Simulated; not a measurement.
## Molecular dynamics of C$_{2}$H$_{5}$FN$_{2}$S (part 1 of 4)

C$_{2}$H$_{5}$FN$_{2}$S, computed with UKS PBE0-D4/STO-3G.

It belongs to a series of runs on one base structure; here: dynamics from the last frame of an earlier run. Figures and captions count atoms from 1; the log counts them from 0 in places.

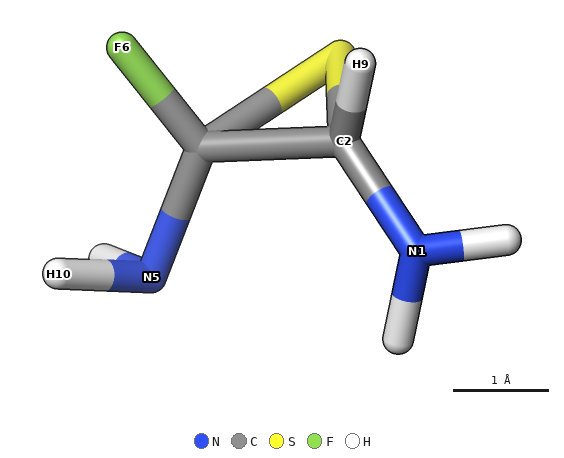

Fig. 1: The starting structure (stick view, seen at a tilt; atoms are numbered from 1 in the order of the input). Bond lengths as drawn: C–C 1.65 Å, C–F 1.36 Å, C–H 1.05 Å, C–N 1.49 to 1.58 Å, C–S 1.83 to 1.96 Å and H–N 0.96 to 1.24 Å.

## Key numbers

| quantity | value |
| --- | --- |
| outcome | finished |
| mean temperature over the second half | 1425 K |
| trajectory | 95 steps, 47.5 fs |
| ensemble | nve |
| temperature in the input | 500.0 K |
| time step | 0.5 fs |
| potential energy (last step) | −18448.9031 eV |
| mean-field energy (last step) | −18448.6890 eV |
| largest force (length of the vector) (last step) | 6.436 eV/Å |
| hardware | 1 thread of Intel Xeon @ 2.50GHz (Skylake/Cascade Lake), 12 GiB of memory available, shared host |
| wall time | 10 min |
| peak memory | 0.17 GiB |

So short a trajectory is not equilibrated.

## Input
```yaml
crystal:
  periodic: [false, false, false]
  atoms:
    - { symbol: "N", position_ang: [-1.495179, -0.946486, 0.774983] }
    - { symbol: C, position_ang: [-0.213258, -0.206524, 0.970906] }
    - { symbol: S, position_ang: [1.562344, -0.649672, 0.942341] }
    - { symbol: C, position_ang: [0.608903, 0.646529, -0.182827] }
    - { symbol: "N", position_ang: [0.338676, 0.346083, -1.710991] }
    - { symbol: F, position_ang: [1.24926, 1.775942, 0.213135] }
    - { symbol: H, position_ang: [-1.529772, -1.729151, 1.325554] }
    - { symbol: H, position_ang: [-1.681182, -1.302683, -0.174757] }
    - { symbol: H, position_ang: [-0.247475, 0.229305, 1.923571] }
    - { symbol: H, position_ang: [-0.018423, 1.518645, -1.895373] }
    - { symbol: H, position_ang: [1.289636, 0.348145, -2.234583] }
magnetization:
  spin_polarized: true
basis:
  gaussian: { orbitals: STO-3G }
hamiltonian:
  xc: pbe0
  dispersion: d4
md:
  timestep: 0.5
  n_steps: 95
  ensemble: nve
  temperature: 500.0
  initial_velocities: maxwell_boltzmann
  seed: 603392
```

Run as:
```bash
dft run input.yaml --threads 1 --pin off --max-ram 2048MiB --backend cpu --events-out ev --progress --plain --runs-dir out
```

## Output
```
Engine: dft, x86_64-unknown-linux-gnu
Functional definition: PBE0
  parameter a = 0.25
  parameter kappa = 0.804
  parameter beta = 0.06672455060314922
  exchange = (1 - a)*pbe_x(kappa = kappa, mu = beta*pi^2/3) + a*exact_x
  correlation = pbe_c(beta = beta)
576 factors; integrals over basis functions are off by at most 1.0e-5 eV
mean field evaluation 1: about -18445.5102 eV, gradient 2.1e1 eV
mean field evaluation 2: about -18442.0589 eV, gradient 3.2e1 eV
mean field evaluation 4: about -18448.4104 eV, gradient 1.0e0 eV
mean field evaluation 8: about -18448.3779 eV, gradient 2.9e-2 eV
mean field -18448.37791807 eV, -677.9653837294 hartree, gradient 6.9e-5 eV, S^2 0.000000; 0 other end points of the search recorded, 0 dependent functions left out
the calculation of the forces begins
reference -18448.37793540 eV, -677.9653843664 hartree; 28, 28 occupied and 11, 11 virtual orbitals, 576 factors
md step     0: t =     0.00 fs  T =   500.0 K  F+E_penalty+E_count = -18448.58102847 eV  E_kin = 0.581670 eV  conserved = -18447.99935847 eV  (26 SCF iters)
these checks for a lower state are left out or cut short: starts, cluster_reference, orbital_swaps, neighbouring_geometries, increment
576 factors; integrals over basis functions are off by at most 1.1e-5 eV
mean field evaluation 16: about -18448.5688 eV, gradient 4.5e-3 eV
mean field -18448.53010001 eV, -677.9709763127 hartree, gradient 1.4e-5 eV, S^2 0.000000; 0 other end points of the search recorded, 0 dependent functions left out
the calculation of the forces begins
reference -18448.53011730 eV, -677.9709769478 hartree; 28, 28 occupied and 11, 11 virtual orbitals, 576 factors
md step     1: t =     0.50 fs  T =   628.0 K  F+E_penalty+E_count = -18448.73312180 eV  E_kin = 0.730573 eV  conserved = -18448.00254925 eV  (32 SCF iters, 3 dispersion substeps)
[... from here on the SCF iterations and repeated set-up lines of each step are left out, up to the last step ...]
md step     2: t =     1.00 fs  T =   842.1 K  F+E_penalty+E_count = -18448.98872149 eV  E_kin = 0.979694 eV  conserved = -18448.00902790 eV  (30 SCF iters, 3 dispersion substeps)
md step     3: t =     1.50 fs  T =  1060.6 K  F+E_penalty+E_count = -18449.24891847 eV  E_kin = 1.233890 eV  conserved = -18448.01502870 eV  (30 SCF iters, 3 dispersion substeps)
md step     4: t =     2.00 fs  T =  1204.1 K  F+E_penalty+E_count = -18449.41950117 eV  E_kin = 1.400825 eV  conserved = -18448.01867634 eV  (30 SCF iters, 3 dispersion substeps)
md step     5: t =     2.50 fs  T =  1224.3 K  F+E_penalty+E_count = -18449.44382375 eV  E_kin = 1.424286 eV  conserved = -18448.01953734 eV  (28 SCF iters, 3 dispersion substeps)
md step     6: t =     3.00 fs  T =  1116.2 K  F+E_penalty+E_count = -18449.31486299 eV  E_kin = 1.298563 eV  conserved = -18448.01630011 eV  (29 SCF iters, 3 dispersion substeps)
md step     7: t =     3.50 fs  T =   933.7 K  F+E_penalty+E_count = -18449.09402976 eV  E_kin = 1.086241 eV  conserved = -18448.00778873 eV  (29 SCF iters, 3 dispersion substeps)
md step     8: t =     4.00 fs  T =   791.4 K  F+E_penalty+E_count = -18448.91884852 eV  E_kin = 0.920669 eV  conserved = -18447.99817993 eV  (30 SCF iters, 3 dispersion substeps)
md step     9: t =     4.50 fs  T =   805.0 K  F+E_penalty+E_count = -18448.93311591 eV  E_kin = 0.936487 eV  conserved = -18447.99662891 eV  (30 SCF iters, 3 dispersion substeps)
md step    10: t =     5.00 fs  T =   992.8 K  F+E_penalty+E_count = -18449.15966306 eV  E_kin = 1.154988 eV  conserved = -18448.00467519 eV  (30 SCF iters, 3 dispersion substeps)
md step    11: t =     5.50 fs  T =  1260.4 K  F+E_penalty+E_count = -18449.47988521 eV  E_kin = 1.466282 eV  conserved = -18448.01360305 eV  (30 SCF iters, 3 dispersion substeps)
md step    12: t =     6.00 fs  T =  1491.0 K  F+E_penalty+E_count = -18449.75208626 eV  E_kin = 1.734571 eV  conserved = -18448.01751560 eV  (29 SCF iters, 3 dispersion substeps)
md step    13: t =     6.50 fs  T =  1620.2 K  F+E_penalty+E_count = -18449.90227370 eV  E_kin = 1.884883 eV  conserved = -18448.01739108 eV  (29 SCF iters, 3 dispersion substeps)
md step    14: t =     7.00 fs  T =  1636.9 K  F+E_penalty+E_count = -18449.92015014 eV  E_kin = 1.904308 eV  conserved = -18448.01584250 eV  (30 SCF iters, 3 dispersion substeps)
md step    15: t =     7.50 fs  T =  1556.2 K  F+E_penalty+E_count = -18449.82418446 eV  E_kin = 1.810341 eV  conserved = -18448.01384374 eV  (29 SCF iters, 3 dispersion substeps)
md step    16: t =     8.00 fs  T =  1405.5 K  F+E_penalty+E_count = -18449.64589887 eV  E_kin = 1.635079 eV  conserved = -18448.01082007 eV  (30 SCF iters, 3 dispersion substeps)
md step    17: t =     8.50 fs  T =  1228.3 K  F+E_penalty+E_count = -18449.43516286 eV  E_kin = 1.428874 eV  conserved = -18448.00628895 eV  (26 SCF iters, 3 dispersion substeps)
md step    18: t =     9.00 fs  T =  1084.8 K  F+E_penalty+E_count = -18449.26362978 eV  E_kin = 1.262026 eV  conserved = -18448.00160425 eV  (29 SCF iters, 3 dispersion substeps)
md step    19: t =     9.50 fs  T =  1033.6 K  F+E_penalty+E_count = -18449.20220904 eV  E_kin = 1.202387 eV  conserved = -18447.99982225 eV  (30 SCF iters, 3 dispersion substeps)
md step    20: t =    10.00 fs  T =  1095.6 K  F+E_penalty+E_count = -18449.27711705 eV  E_kin = 1.274585 eV  conserved = -18448.00253189 eV  (29 SCF iters, 3 dispersion substeps)
md step    21: t =    10.50 fs  T =  1237.9 K  F+E_penalty+E_count = -18449.44790126 eV  E_kin = 1.440053 eV  conserved = -18448.00784807 eV  (29 SCF iters, 3 dispersion substeps)
md step    22: t =    11.00 fs  T =  1393.1 K  F+E_penalty+E_count = -18449.63361165 eV  E_kin = 1.620659 eV  conserved = -18448.01295248 eV  (29 SCF iters, 3 dispersion substeps)
md step    23: t =    11.50 fs  T =  1493.8 K  F+E_penalty+E_count = -18449.75452462 eV  E_kin = 1.737768 eV  conserved = -18448.01675677 eV  (29 SCF iters, 3 dispersion substeps)
md step    24: t =    12.00 fs  T =  1490.7 K  F+E_penalty+E_count = -18449.75308647 eV  E_kin = 1.734203 eV  conserved = -18448.01888348 eV  (29 SCF iters, 3 dispersion substeps)
md step    25: t =    12.50 fs  T =  1364.7 K  F+E_penalty+E_count = -18449.60498885 eV  E_kin = 1.587612 eV  conserved = -18448.01737683 eV  (29 SCF iters, 3 dispersion substeps)
md step    26: t =    13.00 fs  T =  1151.7 K  F+E_penalty+E_count = -18449.34923279 eV  E_kin = 1.339839 eV  conserved = -18448.00939401 eV  (30 SCF iters, 3 dispersion substeps)
md step    27: t =    13.50 fs  T =   964.7 K  F+E_penalty+E_count = -18449.12013555 eV  E_kin = 1.122255 eV  conserved = -18447.99788022 eV  (28 SCF iters, 3 dispersion substeps)
md step    28: t =    14.00 fs  T =   942.4 K  F+E_penalty+E_count = -18449.09075813 eV  E_kin = 1.096380 eV  conserved = -18447.99437778 eV  (29 SCF iters, 3 dispersion substeps)
md step    29: t =    14.50 fs  T =  1124.6 K  F+E_penalty+E_count = -18449.31151025 eV  E_kin = 1.308242 eV  conserved = -18448.00326786 eV  (29 SCF iters, 3 dispersion substeps)
md step    30: t =    15.00 fs  T =  1408.7 K  F+E_penalty+E_count = -18449.65286794 eV  E_kin = 1.638808 eV  conserved = -18448.01405945 eV  (28 SCF iters, 3 dispersion substeps)
md step    31: t =    15.50 fs  T =  1656.4 K  F+E_penalty+E_count = -18449.94557454 eV  E_kin = 1.926922 eV  conserved = -18448.01865246 eV  (28 SCF iters, 3 dispersion substeps)
md step    32: t =    16.00 fs  T =  1791.9 K  F+E_penalty+E_count = -18450.10293275 eV  E_kin = 2.084623 eV  conserved = -18448.01830986 eV  (28 SCF iters, 3 dispersion substeps)
md step    33: t =    16.50 fs  T =  1805.1 K  F+E_penalty+E_count = -18450.11637719 eV  E_kin = 2.099968 eV  conserved = -18448.01640884 eV  (29 SCF iters, 3 dispersion substeps)
md step    34: t =    17.00 fs  T =  1715.8 K  F+E_penalty+E_count = -18450.01010067 eV  E_kin = 1.996005 eV  conserved = -18448.01409546 eV  (29 SCF iters, 3 dispersion substeps)
md step    35: t =    17.50 fs  T =  1556.8 K  F+E_penalty+E_count = -18449.82184357 eV  E_kin = 1.811143 eV  conserved = -18448.01070071 eV  (26 SCF iters, 3 dispersion substeps)
md step    36: t =    18.00 fs  T =  1377.7 K  F+E_penalty+E_count = -18449.60861447 eV  E_kin = 1.602731 eV  conserved = -18448.00588368 eV  (29 SCF iters, 3 dispersion substeps)
md step    37: t =    18.50 fs  T =  1242.7 K  F+E_penalty+E_count = -18449.44718894 eV  E_kin = 1.445717 eV  conserved = -18448.00147193 eV  (29 SCF iters, 3 dispersion substeps)
md step    38: t =    19.00 fs  T =  1207.1 K  F+E_penalty+E_count = -18449.40484034 eV  E_kin = 1.404256 eV  conserved = -18448.00058389 eV  (29 SCF iters, 3 dispersion substeps)
md step    39: t =    19.50 fs  T =  1281.4 K  F+E_penalty+E_count = -18449.49478039 eV  E_kin = 1.490680 eV  conserved = -18448.00410029 eV  (29 SCF iters, 3 dispersion substeps)
md step    40: t =    20.00 fs  T =  1422.1 K  F+E_penalty+E_count = -18449.66402976 eV  E_kin = 1.654417 eV  conserved = -18448.00961326 eV  (29 SCF iters, 3 dispersion substeps)
md step    41: t =    20.50 fs  T =  1558.4 K  F+E_penalty+E_count = -18449.82747794 eV  E_kin = 1.812955 eV  conserved = -18448.01452252 eV  (29 SCF iters, 3 dispersion substeps)
md step    42: t =    21.00 fs  T =  1624.3 K  F+E_penalty+E_count = -18449.90759386 eV  E_kin = 1.889573 eV  conserved = -18448.01802118 eV  (30 SCF iters, 3 dispersion substeps)
md step    43: t =    21.50 fs  T =  1574.4 K  F+E_penalty+E_count = -18449.85131171 eV  E_kin = 1.831571 eV  conserved = -18448.01974076 eV  (30 SCF iters, 3 dispersion substeps)
md step    44: t =    22.00 fs  T =  1394.6 K  F+E_penalty+E_count = -18449.64022660 eV  E_kin = 1.622391 eV  conserved = -18448.01783583 eV  (28 SCF iters, 3 dispersion substeps)
md step    45: t =    22.50 fs  T =  1124.7 K  F+E_penalty+E_count = -18449.31830911 eV  E_kin = 1.308360 eV  conserved = -18448.00994918 eV  (29 SCF iters, 3 dispersion substeps)
md step    46: t =    23.00 fs  T =   876.3 K  F+E_penalty+E_count = -18449.01825007 eV  E_kin = 1.019489 eV  conserved = -18447.99876094 eV  (29 SCF iters, 3 dispersion substeps)
md step    47: t =    23.50 fs  T =   787.9 K  F+E_penalty+E_count = -18448.91078089 eV  E_kin = 0.916614 eV  conserved = -18447.99416653 eV  (29 SCF iters, 3 dispersion substeps)
md step    48: t =    24.00 fs  T =   913.9 K  F+E_penalty+E_count = -18449.06397393 eV  E_kin = 1.063167 eV  conserved = -18448.00080685 eV  (28 SCF iters, 3 dispersion substeps)
md step    49: t =    24.50 fs  T =  1177.8 K  F+E_penalty+E_count = -18449.38085749 eV  E_kin = 1.370175 eV  conserved = -18448.01068222 eV  (29 SCF iters, 3 dispersion substeps)
md step    50: t =    25.00 fs  T =  1453.0 K  F+E_penalty+E_count = -18449.70658950 eV  E_kin = 1.690314 eV  conserved = -18448.01627526 eV  (29 SCF iters, 3 dispersion substeps)
md step    51: t =    25.50 fs  T =  1653.1 K  F+E_penalty+E_count = -18449.94079785 eV  E_kin = 1.923143 eV  conserved = -18448.01765472 eV  (28 SCF iters, 3 dispersion substeps)
md step    52: t =    26.00 fs  T =  1746.2 K  F+E_penalty+E_count = -18450.04866963 eV  E_kin = 2.031393 eV  conserved = -18448.01727618 eV  (28 SCF iters, 3 dispersion substeps)
md step    53: t =    26.50 fs  T =  1731.5 K  F+E_penalty+E_count = -18450.03015930 eV  E_kin = 2.014314 eV  conserved = -18448.01584551 eV  (25 SCF iters, 3 dispersion substeps)
md step    54: t =    27.00 fs  T =  1629.6 K  F+E_penalty+E_count = -18449.90832777 eV  E_kin = 1.895824 eV  conserved = -18448.01250405 eV  (29 SCF iters, 3 dispersion substeps)
md step    55: t =    27.50 fs  T =  1488.0 K  F+E_penalty+E_count = -18449.73819981 eV  E_kin = 1.731107 eV  conserved = -18448.00709255 eV  (29 SCF iters, 3 dispersion substeps)
md step    56: t =    28.00 fs  T =  1377.2 K  F+E_penalty+E_count = -18449.60424875 eV  E_kin = 1.602103 eV  conserved = -18448.00214548 eV  (29 SCF iters, 3 dispersion substeps)
md step    57: t =    28.50 fs  T =  1358.1 K  F+E_penalty+E_count = -18449.58115031 eV  E_kin = 1.579944 eV  conserved = -18448.00120607 eV  (28 SCF iters, 3 dispersion substeps)
md step    58: t =    29.00 fs  T =  1443.4 K  F+E_penalty+E_count = -18449.68364229 eV  E_kin = 1.679115 eV  conserved = -18448.00452698 eV  (28 SCF iters, 3 dispersion substeps)
md step    59: t =    29.50 fs  T =  1593.1 K  F+E_penalty+E_count = -18449.86237425 eV  E_kin = 1.853305 eV  conserved = -18448.00906910 eV  (28 SCF iters, 3 dispersion substeps)
md step    60: t =    30.00 fs  T =  1748.0 K  F+E_penalty+E_count = -18450.04610158 eV  E_kin = 2.033466 eV  conserved = -18448.01263522 eV  (28 SCF iters, 3 dispersion substeps)
md step    61: t =    30.50 fs  T =  1857.3 K  F+E_penalty+E_count = -18450.17598634 eV  E_kin = 2.160712 eV  conserved = -18448.01527480 eV  (28 SCF iters, 3 dispersion substeps)
md step    62: t =    31.00 fs  T =  1884.1 K  F+E_penalty+E_count = -18450.20931112 eV  E_kin = 2.191862 eV  conserved = -18448.01744920 eV  (28 SCF iters, 3 dispersion substeps)
md step    63: t =    31.50 fs  T =  1804.0 K  F+E_penalty+E_count = -18450.11660235 eV  E_kin = 2.098655 eV  conserved = -18448.01794754 eV  (28 SCF iters, 3 dispersion substeps)
md step    64: t =    32.00 fs  T =  1622.0 K  F+E_penalty+E_count = -18449.90086086 eV  E_kin = 1.886954 eV  conserved = -18448.01390651 eV  (28 SCF iters, 3 dispersion substeps)
md step    65: t =    32.50 fs  T =  1401.6 K  F+E_penalty+E_count = -18449.63530777 eV  E_kin = 1.630529 eV  conserved = -18448.00477922 eV  (27 SCF iters, 3 dispersion substeps)
md step    66: t =    33.00 fs  T =  1258.0 K  F+E_penalty+E_count = -18449.46090187 eV  E_kin = 1.463454 eV  conserved = -18447.99744831 eV  (28 SCF iters, 3 dispersion substeps)
md step    67: t =    33.50 fs  T =  1275.9 K  F+E_penalty+E_count = -18449.48430785 eV  E_kin = 1.484326 eV  conserved = -18447.99998228 eV  (28 SCF iters, 3 dispersion substeps)
md step    68: t =    34.00 fs  T =  1427.8 K  F+E_penalty+E_count = -18449.67004527 eV  E_kin = 1.661059 eV  conserved = -18448.00898642 eV  (28 SCF iters, 3 dispersion substeps)
md step    69: t =    34.50 fs  T =  1606.7 K  F+E_penalty+E_count = -18449.88471637 eV  E_kin = 1.869101 eV  conserved = -18448.01561569 eV  (28 SCF iters, 3 dispersion substeps)
md step    70: t =    35.00 fs  T =  1721.1 K  F+E_penalty+E_count = -18450.01963235 eV  E_kin = 2.002200 eV  conserved = -18448.01743229 eV  (28 SCF iters, 3 dispersion substeps)
md step    71: t =    35.50 fs  T =  1736.8 K  F+E_penalty+E_count = -18450.03668452 eV  E_kin = 2.020498 eV  conserved = -18448.01618634 eV  (27 SCF iters, 3 dispersion substeps)
md step    72: t =    36.00 fs  T =  1665.0 K  F+E_penalty+E_count = -18449.94998373 eV  E_kin = 1.936937 eV  conserved = -18448.01304642 eV  (28 SCF iters, 3 dispersion substeps)
md step    73: t =    36.50 fs  T =  1545.8 K  F+E_penalty+E_count = -18449.80701722 eV  E_kin = 1.798248 eV  conserved = -18448.00876944 eV  (28 SCF iters, 3 dispersion substeps)
md step    74: t =    37.00 fs  T =  1433.5 K  F+E_penalty+E_count = -18449.67296153 eV  E_kin = 1.667703 eV  conserved = -18448.00525805 eV  (28 SCF iters, 3 dispersion substeps)
md step    75: t =    37.50 fs  T =  1372.4 K  F+E_penalty+E_count = -18449.60094174 eV  E_kin = 1.596589 eV  conserved = -18448.00435252 eV  (28 SCF iters, 3 dispersion substeps)
md step    76: t =    38.00 fs  T =  1375.2 K  F+E_penalty+E_count = -18449.60539523 eV  E_kin = 1.599782 eV  conserved = -18448.00561348 eV  (28 SCF iters, 3 dispersion substeps)
md step    77: t =    38.50 fs  T =  1426.8 K  F+E_penalty+E_count = -18449.66715335 eV  E_kin = 1.659875 eV  conserved = -18448.00727800 eV  (28 SCF iters, 3 dispersion substeps)
md step    78: t =    39.00 fs  T =  1503.8 K  F+E_penalty+E_count = -18449.75804699 eV  E_kin = 1.749399 eV  conserved = -18448.00864837 eV  (28 SCF iters, 3 dispersion substeps)
md step    79: t =    39.50 fs  T =  1583.7 K  F+E_penalty+E_count = -18449.85272203 eV  E_kin = 1.842430 eV  conserved = -18448.01029192 eV  (28 SCF iters, 3 dispersion substeps)
md step    80: t =    40.00 fs  T =  1642.0 K  F+E_penalty+E_count = -18449.92292011 eV  E_kin = 1.910190 eV  conserved = -18448.01273014 eV  (29 SCF iters, 3 dispersion substeps)
md step    81: t =    40.50 fs  T =  1647.5 K  F+E_penalty+E_count = -18449.93197924 eV  E_kin = 1.916632 eV  conserved = -18448.01534758 eV  (29 SCF iters, 3 dispersion substeps)
md step    82: t =    41.00 fs  T =  1572.2 K  F+E_penalty+E_count = -18449.84519777 eV  E_kin = 1.828999 eV  conserved = -18448.01619830 eV  (28 SCF iters, 3 dispersion substeps)
md step    83: t =    41.50 fs  T =  1415.5 K  F+E_penalty+E_count = -18449.65948886 eV  E_kin = 1.646663 eV  conserved = -18448.01282569 eV  (29 SCF iters, 3 dispersion substeps)
md step    84: t =    42.00 fs  T =  1229.4 K  F+E_penalty+E_count = -18449.43580418 eV  E_kin = 1.430179 eV  conserved = -18448.00562527 eV  (29 SCF iters, 3 dispersion substeps)
md step    85: t =    42.50 fs  T =  1104.8 K  F+E_penalty+E_count = -18449.28577384 eV  E_kin = 1.285225 eV  conserved = -18448.00054844 eV  (29 SCF iters, 3 dispersion substeps)
md step    86: t =    43.00 fs  T =  1101.5 K  F+E_penalty+E_count = -18449.28441584 eV  E_kin = 1.281419 eV  conserved = -18448.00299649 eV  (30 SCF iters, 3 dispersion substeps)
md step    87: t =    43.50 fs  T =  1192.3 K  F+E_penalty+E_count = -18449.39680846 eV  E_kin = 1.387057 eV  conserved = -18448.00975160 eV  (30 SCF iters, 3 dispersion substeps)
md step    88: t =    44.00 fs  T =  1294.6 K  F+E_penalty+E_count = -18449.52058742 eV  E_kin = 1.506018 eV  conserved = -18448.01456979 eV  (31 SCF iters, 3 dispersion substeps)
md step    89: t =    44.50 fs  T =  1340.2 K  F+E_penalty+E_count = -18449.57488713 eV  E_kin = 1.559062 eV  conserved = -18448.01582559 eV  (31 SCF iters, 3 dispersion substeps)
md step    90: t =    45.00 fs  T =  1304.1 K  F+E_penalty+E_count = -18449.53180305 eV  E_kin = 1.517134 eV  conserved = -18448.01466929 eV  (29 SCF iters, 3 dispersion substeps)
md step    91: t =    45.50 fs  T =  1196.9 K  F+E_penalty+E_count = -18449.40434415 eV  E_kin = 1.392416 eV  conserved = -18448.01192811 eV  (31 SCF iters, 3 dispersion substeps)
md step    92: t =    46.00 fs  T =  1052.3 K  F+E_penalty+E_count = -18449.23263253 eV  E_kin = 1.224191 eV  conserved = -18448.00844124 eV  (32 SCF iters, 3 dispersion substeps)
md step    93: t =    46.50 fs  T =   913.7 K  F+E_penalty+E_count = -18449.06861707 eV  E_kin = 1.062909 eV  conserved = -18448.00570792 eV  (32 SCF iters, 3 dispersion substeps)
md step    94: t =    47.00 fs  T =   815.5 K  F+E_penalty+E_count = -18448.95336839 eV  E_kin = 0.948700 eV  conserved = -18448.00466824 eV  (33 SCF iters, 3 dispersion substeps)
these checks for a lower state are left out or cut short: starts, cluster_reference, orbital_swaps, neighbouring_geometries, increment
581 factors; integrals over basis functions are off by at most 3.0e-5 eV
mean field -18448.68894141 eV, -677.9768136264 hartree, gradient 1.6e-5 eV, S^2 0.000000; 0 other end points of the search recorded, 0 dependent functions left out
the calculation of the forces begins
reference -18448.68895784 eV, -677.9768142302 hartree; 28, 28 occupied and 11, 11 virtual orbitals, 581 factors
581 factors; integrals over basis functions are off by at most 3.0e-5 eV
mean field evaluation 768: about -18448.6889 eV, gradient 3.0e-2 eV
mean field -18448.68894141 eV, -677.9768136264 hartree, gradient 1.6e-5 eV, S^2 0.000000; 1 other end points of the search recorded, 0 dependent functions left out
the calculation of the forces begins
reference -18448.68895784 eV, -677.9768142302 hartree; 28, 28 occupied and 11, 11 virtual orbitals, 581 factors
md step    95: t =    47.50 fs  T =   772.1 K  F+E_penalty+E_count = -18448.90303712 eV  E_kin = 0.898244 eV  conserved = -18448.00479340 eV  (29 SCF iters, 3 dispersion substeps)
```
